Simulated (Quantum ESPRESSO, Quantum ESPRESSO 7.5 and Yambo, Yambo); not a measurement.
## Beyond one shot: CaCl2 (1T monolayer)

How far does self-consistency move the gap of CaCl2 (1T monolayer)?

Calculated with Quantum ESPRESSO 7.5 and Yambo 5.3.0; PBE and many-body steps on it, plane waves.

## 1. The structure

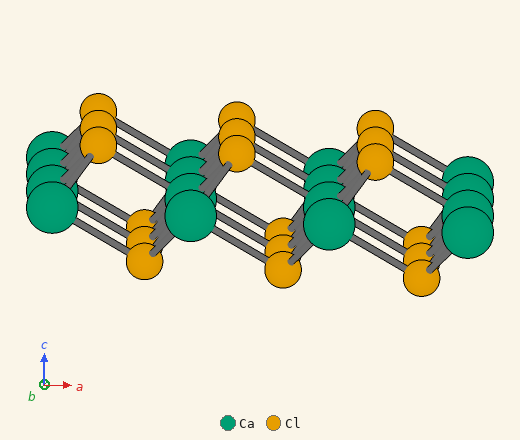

Start, viewed nearly edge on; calcium teal, chlorine orange. 3×3×1 cells are drawn. Some periodic images of atoms are drawn too.

The cell holds 3 atoms: 1 Ca and 2 Cl. Its edges and angles: a = 4.131 Å, b = 4.131 Å, c = 15.000 Å, α = 90.0°, β = 90.0°, γ = 120.0°. Vacuum lies along c.

Structure file:

```cif
data_structure
_symmetry_space_group_name_H-M 'P 1'
_symmetry_Int_Tables_number 1
_cell_length_a 4.1305
_cell_length_b 4.1305
_cell_length_c 15.0000
_cell_angle_alpha 90.000
_cell_angle_beta 90.000
_cell_angle_gamma 120.000
_cell_volume 221.63
loop_
_atom_site_label
_atom_site_type_symbol
_atom_site_fract_x
_atom_site_fract_y
_atom_site_fract_z
_atom_site_occupancy
Ca1 Ca 0.00000 0.00000 0.50000 1
Cl2 Cl 0.33333 0.66667 0.59329 1
Cl3 Cl 0.66667 0.33333 0.40671 1
```

The structure was relaxed with PBE. The runs that relaxed it are not among those shown.

## 2. Empty states on the mesh, 6×6×1 mesh, 74 bands

This step: Quantum ESPRESSO 7.5; DFT, PBE, plane waves, norm-conserving pseudopotentials.

The sums over transitions need many empty states on a uniform mesh; this step solves for them.

pw.in reads:

```
&control
  calculation = 'nscf'
  prefix = 'x'
  outdir = 'o'
  pseudo_dir = 'pseudo'
/
&system
  ibrav = 0
  nat = 3
  ntyp = 2
  ecutwfc = 56.0
  nbnd = 74
  force_symmorphic = .true.
/
&electrons
  conv_thr = 1e-9
  electron_maxstep = 80
  diago_full_acc = .true.
  diago_thr_init = 5e-6
/
ATOMIC_SPECIES
  Ca 40.078 Ca.upf
  Cl 35.45 Cl.upf
CELL_PARAMETERS angstrom
  4.1305021498 0.0000000000 0.0000000000
  -2.0652510750 3.5771197921 0.0000000000
  0.0000000000 0.0000000000 15.0000000000
ATOMIC_POSITIONS crystal
  Ca 0.0000000000 0.0000000000 0.5000000000
  Cl 0.3333333333 0.6666666667 0.5932860480
  Cl 0.6666666667 0.3333333333 0.4067139520
K_POINTS automatic
  6 6 1 0 0 0
```

Command:

```sh
OMP_NUM_THREADS=1 mpirun -n 4 pw.x -nk 4 -in pw.in > pw.out
```

Log:

```text
Program PWSCF v.7.5 starts

     This program is part of the open-source Quantum ESPRESSO suite
     for quantum simulation of materials; please cite
         "P. Giannozzi et al., J. Phys.:Condens. Matter 21 395502 (2009);
         "P. Giannozzi et al., J. Phys.:Condens. Matter 29 465901 (2017);
         "P. Giannozzi et al., J. Chem. Phys. 152 154105 (2020);
     in publications or presentations arising from this work. More details at

     Atomic positions and unit cell read from directory:
     o/x.save/

     Message from routine setup:
[...]
21.7339  22.3397

          k = 0.0000 0.3849 0.0000 ( 10568 PWs)   bands (ev):

[...]
18.8579  18.9583  19.0791  19.8009  20.0465  20.1579  20.5587  20.7923
    20.8440  21.0890  21.5746  21.7894  22.1157  22.1825  22.7614  22.9230
    23.0272  23.6083

          k = 0.0000-0.5774 0.0000 ( 10598 PWs)   bands (ev):

     [... further k-points ...]

     highest occupied, lowest unoccupied level (ev):    -4.5093    1.3021

     XML data file, pseudopotentials, collected wavefunctions

=------------------------------------------------------------------------------=
   JOB DONE.
=------------------------------------------------------------------------------=
```

It took 17 s on 4 MPI ranks of Arm Neoverse V2, shared host; peak memory 0.57 GiB; 68 s of CPU time.

This step gave:

* gap: 5.811 eV
* k of the valence top: 0, 0.1667, 0
* k of the conduction bottom: 0, -0.5, 0
* least direct gap: 6.030 eV
* k points computed: 7
* lowest point of the top converged band, above the valence top: 26.18 eV

On this mesh the gap is 5.811 eV.

The density comes from a self-consistent run that is not shown.

## 3. Conversion and set-up

This step: Yambo 5.3.0; conversion and set-up on PBE, plane waves, norm-conserving pseudopotentials.

The states are converted to the many-body program's format and the q mesh is built.

Command:

```sh
(cd o/x.save; p2y > p2y.log; mv SAVE ../..); yambo > setup.log
```

Log:

```text
 Yambo, version 5.3.0

 [02] CORE Variables Setup
 =========================

  [02.01] Unit cells
  ==================

  Cell kind             :  HCP
  Atoms in the cell     :  Ca  Cl
  number of Ca atoms    :  1
  number of Cl atoms    :  2

  List of atomic masses
  Mass of Ca    :  40.07800
  Mass of Cl    :  35.45000

  List of atomic coordinates    : [cc]
  Ca1       :   0.00000   0.00000  14.17295  order 1
  Cl1       : -0.51626E-09   4.5065       16.817      order 2
  Cl2       :   3.90276   2.25326  11.52867  order 3

[...]
BZ  Q-points                                      :   36

 K/Q-points units:
 rlu = crystal or reduced units; cc = cartesian coordinates; iku = interal k-units

 Q [1]          [rlu]:  0.000000  0.000000  0.000000
 Q [2]          [rlu]:  0.20250E-16  0.16667       0.0000
 Q [3]          [rlu]:  0.40501E-16  0.33333       0.0000
 Q [4]          [rlu]: -0.60751E-16 -0.50000       0.0000
 Q [5]          [rlu]:  0.166667  0.166667  0.000000
 Q [6]          [rlu]:  0.166667  0.333333  0.000000
 Q [7]          [rlu]:  0.333333  0.333333  0.000000

  [03.01] X indexes
  =================

   [03.01.01] Sigma indexes
   ========================

 [06] Game Over & Game summary
```

## 4. G0W0

G0W0 replaces the xc potential by the self-energy, built once from these orbitals. Only a window of levels is corrected, while the sums run over the empty bands that the input names.

This step: G0W0 on PBE, plane waves, norm-conserving pseudopotentials.

gw1.in reads:

```
HF_and_locXC
gw0
dyson
ppa
em1d
rim_cut
rim_w
RandQpts= 3000000
RandGvec= 100 RL
CUTGeo= "slab z"
RandGvecW= 9 RL
EXXRLvcs= 56 Ry
VXCRLvcs= 224 Ry
Chimod= "HARTREE"
% BndsRnXp
 1 | 74 |
%
NGsBlkXp= 5.5 Ry
% LongDrXp
 1 | 1 | 0 |
%
% GbndRnge
 1 | 74 |
%
DysSolver= "n"
ExtendOut
PPAPntXp= 27.21138 eV
% QPkrange
 1 | 7 | 7 | 17 |
%
```

Command:

```sh
OMP_NUM_THREADS=1 mpirun -n 4 yambo -F gw1.in -J gw1 -C gw1 > gw1.log
```

Log:

```text
 Yambo, version 5.3.0

 [02] CORE Variables Setup
 =========================

  [... cell, symmetries and grids as in the set-up ...]

  [02.05] Energies & Occupations
  ==============================

  [X] === General ===
  [X] Electronic Temperature                        :  0.000000  0.000000 [eV K]
  [X] Bosonic    Temperature                        :  0.000000  0.000000 [eV K]
  [X] Finite Temperature mode                       : no
  [X] El. density                                   :  0.10829E+24 [cm-3]
  [X] Fermi Level                                   : -4.509268 [eV]

  [X] === Gaps and Widths ===
  [X] Conduction Band Min                           :  5.811416 [eV]
  [X] Valence Band Max                              :  0.000000 [eV]
  [X] Filled Bands                                  :  12
  [X] Empty Bands                                   :   13   74
  [X] Direct Gap                                    :  6.030172 [eV]
  [X] Direct Gap localized at k                     :  3
  [X] Indirect Gap                                  :  5.811416 [eV]
  [X] Indirect Gap between kpts                     :   2   4
  [X] Last valence band width                       :  0.419256 [eV]
  [X] 1st conduction band width                     :  0.845945 [eV]

 [03] Transferred momenta grid and indexing
 ==========================================

 IBZ Q-points                                      :   7
 BZ  Q-points                                      :   36

 K/Q-points units:
 rlu = crystal or reduced units; cc = cartesian coordinates; iku = interal k-units

 Q [1]          [rlu]:  0.000000  0.000000  0.000000
 Q [2]          [rlu]:  0.20250E-16  0.16667       0.0000
 Q [3]          [rlu]:  0.40501E-16  0.33333       0.0000
 Q [4]          [rlu]: -0.60751E-16 -0.50000       0.0000
 Q [5]          [rlu]:  0.166667  0.166667  0.000000
 Q [6]          [rlu]:  0.166667  0.333333  0.000000
 Q [7]          [rlu]:  0.333333  0.333333  0.000000

 [04] Coloumb potential Random Integration (RIM)
 ===============================================

 Performing RIM of v_slab

  [04.01] RIM initialization
  ==========================

  * Diagonal components only detected *

  8 x (sBL volume)        :  0.036856 [a.u.]
  sBZ random points       :  3000000
  Points outside the sBZ  :  24000829
  RL volume               :  0.165850 [a.u.]
  Integrated volume       :  0.165844 [a.u.]

  [04.02] RIM integrals
  =====================

  Gamma point sphere radius             :  0.036375 [a.u.]
  Points outside the sphere             :  2398884
  [Int_sBZ(q=0) 1/q^2]*(Vol_sBZ)^(-1/3) =:  7.440480
                                 should be <:  7.795600

  Summary of Coulomb integrals for non-metallic bands |Q|[au] RIM/Bare

  Q [1] 0.100000E-4 0.954446 * Q [2] 0.154916 0.976275
  Q [5] 0.268322 1.018068 * Q [3] 0.309832 1.019285
  Q [6] 0.409869 1.016345 * Q [4] 0.464748 1.014033
  Q [7] 0.536645 1.011045
  Non-periodic chartesian directions : none
  Optical renormalization            :  28.34589 [au]
  Polarizability dimension           : length

 [05] Coloumb potential CutOffslab
 =================================

 Cut directionsZ
 Slab Cutoff:Z
 Symmetry test passed : yes

 [06] Dipoles
 ============

  [06.01] Setup: observables and procedures
  =========================================

  [WARNING] [x,Vnl] slows the Dipoles computation. To neglect it rename the ns.kb_pp file

 [07] Dynamic Dielectric Matrix (PPA)
 ====================================

 [WR./gw1//ndb.pp]---------------------------------------------------------------
  Brillouin Zone Q/K grids (IBZ/BZ)                :    7   36    7   36
  RL vectors                                       :  12683 [WF]
  Coulomb cutoff potential                         : slab z
  Electronic Temperature                           :  0.000000 [K]
  Bosonic    Temperature                           :  0.000000 [K]
  PPA    diel. fun.  energies                      : Perdew, Burke & Ernzerhof(X)+Perdew, Burke & Ernzerhof(C)
[...]
<8|nlXC|8> = -18.40941  0.67328E-17 <8|lXC|8> = -13.89760  0.18882E-15
 <9|nlXC|9> = -18.40941 -0.60236E-17 <9|lXC|9> = -13.89760  0.000000
 <10|nlXC|10> = -18.88387  0.24178E-17 <10|lXC|10> = -14.46652 -0.37763E-15
 <11|nlXC|11> = -18.88387  0.72598E-17 <11|lXC|11> = -14.46652  0.37763E-15
 <12|nlXC|12> = -18.30871  0.51974E-17 <12|lXC|12> = -13.81209  0.18882E-15
[...]
Corrections @ K [2] :  [eV]
[...]
Corrections @ K [3] :  [eV]
[...]
Corrections @ K [4] :  [eV]
[...]
Corrections @ K [5] :  [eV]
[...]
Corrections @ K [6] :  [eV]
[...]
Corrections @ K [7] :  [eV]
[...]
<15|nlXC|15> = -6.901421 -0.65759E-18 <15|lXC|15> = -13.58057  0.37763E-15
 <16|nlXC|16> = -8.141270 -0.33710E-18 <16|lXC|16> = -15.59268 -0.47204E-16
 <17|nlXC|17> = -8.141247 -0.25259E-18 <17|lXC|17> = -15.59265 -0.14161E-15

  [08.01] Hartree-Fock occupations report
  =======================================

  [Hartree-Fock] === General ===
  [Hartree-Fock] Electronic Temperature             :  0.000000  0.000000 [eV K]
  [Hartree-Fock] Bosonic    Temperature             :  0.000000  0.000000 [eV K]
  [Hartree-Fock] Finite Temperature mode            : no
  [Hartree-Fock] El. density                        :  0.10829E+24 [cm-3]
  [Hartree-Fock] Fermi Level                        : -4.509268 [eV]

  [Hartree-Fock] === Gaps and Widths ===
  [Hartree-Fock] Conduction Band Min                :  10.09151 [eV]
  [Hartree-Fock] Valence Band Max                   : -4.467562 [eV]
  [Hartree-Fock] Filled Bands                       :  12
  [Hartree-Fock] Empty Bands                        :   13   74
  [Hartree-Fock] Direct Gap                         :  14.69077 [eV]
  [Hartree-Fock] Direct Gap localized at k          :  1
  [Hartree-Fock] Indirect Gap                       :  14.55907 [eV]
  [Hartree-Fock] Indirect Gap between kpts          :  2  1
  [Hartree-Fock] Last valence band width            :  0.514077 [eV]
  [Hartree-Fock] 1st conduction band width          :  3.154026 [eV]

 [09] Dyson equation: Newton solver
 ==================================

  [09.01] RIM-W interpolation
  ===========================

  [WARNING] RIM-W works only for 2D semiconductors with slab cutoff
  Found compatible q grid: 2D
  q_min[ 1 ]:  0.16667      0.20826E-11   0.0000     [rlu]
   0.166667  0.083333  0.000000 [iku]
  q_min[ 2 ]:  0.20250E-16  0.16667       0.0000     [rlu]
   0.20250E-16  0.16667       0.0000     [iku]
  G-vectors :   9
  G-vectors loaded:   61
  Number of interpolated frequencies:  2

  Evaluating coefficients q = 0
  Evaluating coefficients q = 0

  [09.02] RIM-W integrals
  =======================

  8 x (sBL volume)        :  0.036856 [a.u.]
  sBZ random points       :  3000000
  Points outside the sBZ  :  24000829
  RL volume               :  0.165850 [a.u.]
  Integrated volume       :  0.165844 [a.u.]

  [09.03] RIM integrals
  =====================

  Comparison between head Wc = W - v averages: < Wc > [au] RIM-W/RIM

   < -Wc [Q = 1] > 0.105698E-1 0.555015E-5 * < -Wc [Q = 2] > 0.002874 0.002785
   < -Wc [Q = 3] > 0.637338E-3 0.629027E-3 * < -Wc [Q = 4] > 0.235680E-3 0.233752E-3
   < -Wc [Q = 5] > 0.892131E-3 0.879144E-3 * < -Wc [Q = 6] > 0.324198E-3 0.321503E-3
   < -Wc [Q = 7] > 0.163971E-3 0.163235E-3

  Comparison between head Wc = W - v averages: < Wc > [au] RIM-W/RIM

   < -Wc [G = 1,G`=0] > 0.105698E-1 0.555015E-5 * < -Wc [G = 2,G`=0] >-0.988648E-3  0.00000
   < -Wc [G = 3,G`=0] >-0.988607E-3  0.00000 * < -Wc [G = 4,G`=0] > 0.191632E-4  0.00000
   < -Wc [G = 5,G`=0] > 0.191569E-4  0.00000 * < -Wc [G = 6,G`=0] > 0.499820E-4  0.00000
   < -Wc [G = 7,G`=0] > 0.499947E-4  0.00000 * < -Wc [G = 8,G`=0] >-0.129319E-4  0.00000
   < -Wc [G = 9,G`=0] >-0.129338E-4  0.00000

 [10] G0W0 (W PPA)
 =================

 [  GW  ] Bands range     :    1   74
 [GW/PPA] G damping       :  0.100000 [eV]

 QP @ state[ 1 ] K range:   1   7
 QP @ state[ 1 ] b range:   7  17

  Sc/G bands                                       :    1   74
  Sc/G damping                                     :  0.100000 ev
  Sc bands terminator                              : no
  Sx RL components                                 :  10639

  QP @ state[ 1 ] K range                          :   1   7
  QP @ state[ 1 ] b range                          :   7  17
  GF energies kind                                 : Perdew, Burke & Ernzerhof(X)+Perdew, Burke & Ernzerhof(C)
  GF WF`s kind                                     : Perdew, Burke & Ernzerhof(X)+Perdew, Burke & Ernzerhof(C)
  Xs energies kind                                 : Perdew, Burke & Ernzerhof(X)+Perdew, Burke & Ernzerhof(C)
  Xs WF`s kind                                     : Perdew, Burke & Ernzerhof(X)+Perdew, Burke & Ernzerhof(C)

 [14] Game Over & Game summary
```

This step gave:

```yaml
g0w0_gap_on_the_mesh: 9.547 eV
starting_gap_on_the_mesh: 5.811 eV
k_of_the_valence_top: 0, 0.1667, 0
k_of_the_conduction_bottom: 0, 0, 0
least_direct_g0w0_gap_on_the_computed_points: 9.642 eV
z_at_the_valence_top: 0.8297
z_at_the_conduction_bottom: 0.8884
```

The gap on the mesh goes from 5.81 eV to 9.55 eV, a correction of +3.74 eV.

## 5. evGW0, cycle 1

This step: evGW0 on PBE, plane waves, norm-conserving pseudopotentials.

gw2.in, as its differences from gw1.in of step 4:

```diff
@@ -30 +30,2 @@
 %
+GfnQPdb= "E < ./gw1/ndb.QP"
```

Command:

```sh
OMP_NUM_THREADS=1 mpirun -n 4 yambo -F gw2.in -J gw2,gw1_W -C gw2 > gw2.log
```

Log:

```text
 Yambo, version 5.3.0

 [02] CORE Variables Setup
 =========================

  [... cell, symmetries and grids as in the set-up ...]

  [02.05] Energies & Occupations
  ==============================

  [X] === General ===
  [X] Electronic Temperature                        :  0.000000  0.000000 [eV K]
  [X] Bosonic    Temperature                        :  0.000000  0.000000 [eV K]
  [X] Finite Temperature mode                       : no
  [X] El. density                                   :  0.10829E+24 [cm-3]
  [X] Fermi Level                                   : -4.509268 [eV]

  [X] === Gaps and Widths ===
  [X] Conduction Band Min                           :  5.811416 [eV]
  [X] Valence Band Max                              :  0.000000 [eV]
  [X] Filled Bands                                  :  12
  [X] Empty Bands                                   :   13   74
  [X] Direct Gap                                    :  6.030172 [eV]
  [X] Direct Gap localized at k                     :  3
  [X] Indirect Gap                                  :  5.811416 [eV]
  [X] Indirect Gap between kpts                     :   2   4
  [X] Last valence band width                       :  0.419256 [eV]
  [X] 1st conduction band width                     :  0.845945 [eV]

 [03] Transferred momenta grid and indexing
 ==========================================

 IBZ Q-points                                      :   7
 BZ  Q-points                                      :   36

 K/Q-points units:
 rlu = crystal or reduced units; cc = cartesian coordinates; iku = interal k-units

 Q [1]          [rlu]:  0.000000  0.000000  0.000000
 Q [2]          [rlu]:  0.20250E-16  0.16667       0.0000
 Q [3]          [rlu]:  0.40501E-16  0.33333       0.0000
[...]
[G+QP] Direct Gap localized at k                  :  1
  [G+QP] Indirect Gap                               :  9.546850 [eV]
  [G+QP] Indirect Gap between kpts                  :  2  1
  [G+QP] Last valence band width                    :  0.458576 [eV]
  [G+QP] 1st conduction band width                  :  2.294960 [eV]

  [coarse-grid] Minimum Bare Gap        [ev]:  5.811416
  [coarse-grid] Minimum Gap Correction  [ev]:  3.735434

  Eqp @ K [1]
  -45.28284 -22.76087 -22.64902 -22.64902 -15.01591 -14.50399  -1.73496  -0.93299
   -0.93366  -0.09494  -0.09558  -0.14429   9.54685  11.68462  11.68416  12.09671
   10.44951  13.33575  13.33575  13.81563  14.22075  16.44472  18.29810  18.67956
  Eqp @ K [2]
[...]
Eqp @ K [3]
[...]
Eqp @ K [4]
[...]
Eqp @ K [5]
[...]
Eqp @ K [6]
[...]
Eqp @ K [7]
[...]
-1.54221  -0.73831  -0.45496  -0.45494  11.84181  12.08839  12.08812  13.86256
   13.86210  16.70937  16.75545  17.12477  17.12477  17.68730  17.68730  17.86985

 [08] Dipoles
 ============

  [08.01] Setup: observables and procedures
  =========================================

 [09] Dynamic Dielectric Matrix (PPA)
 ====================================

  Sc/G bands                                       :    1   74
  Sc/G damping                                     :  0.100000 ev
  Sc bands terminator                              : no
  Sx RL components                                 :  10639

  QP @ state[ 1 ] K range                          :   1   7
  QP @ state[ 1 ] b range                          :   7  17
  GF energies kind                                 : Perdew, Burke & Ernzerhof(X)+Perdew, Burke & Ernzerhof(C)+ E < ./gw1/ndb.QP + @E Fit
  GF WF`s kind                                     : Perdew, Burke & Ernzerhof(X)+Perdew, Burke & Ernzerhof(C)
  Xs energies kind                                 : Perdew, Burke & Ernzerhof(X)+Perdew, Burke & Ernzerhof(C)
  Xs WF`s kind                                     : Perdew, Burke & Ernzerhof(X)+Perdew, Burke & Ernzerhof(C)

 [16] Game Over & Game summary
```

This step gave:

```
quasiparticle gap on the mesh                         : 9.929 eV
gap of the density functional on the mesh             : 5.811 eV
k of the valence top                                  : 0, 0.1667, 0
k of the conduction bottom                            : 0, 0, 0
least direct quasiparticle gap on the computed points : 10.02 eV
Z at the valence top                                  : 0.8397
Z at the conduction bottom                            : 0.9235
```

Against G0W0 in Yambo (6×6×1 mesh, 74 bands, screening to 74.8 eV, Godby-Needs plasmon pole), the gap moves by +0.382 eV.

The program's own table gives 10.194 eV, which is too large where the input levels are shifted: this version takes Σc at the unshifted level E₀, yet steps from the shifted one. The value above is the Newton step from E₀, E₀ + Z(Σc + Σx − Vxc), rebuilt from the printed columns.

[end of part 1 of 2]

[Paths, hosts, dates, memory and timing lines, banners, echoed tables and standing remarks are left out of the program output.]

[Logs are printed without paths, hosts, clocks, repeated set-up lines and the standing remarks that a program may print on its own settings, such as how far it seeks lower states.]

[Runs of the session that timed out or met a known fault of the program may be left out.]

[Hosts, paths, dates, database ids (printed as entryN), source tags and the programs' standing remarks are cut or masked in the printed files.]
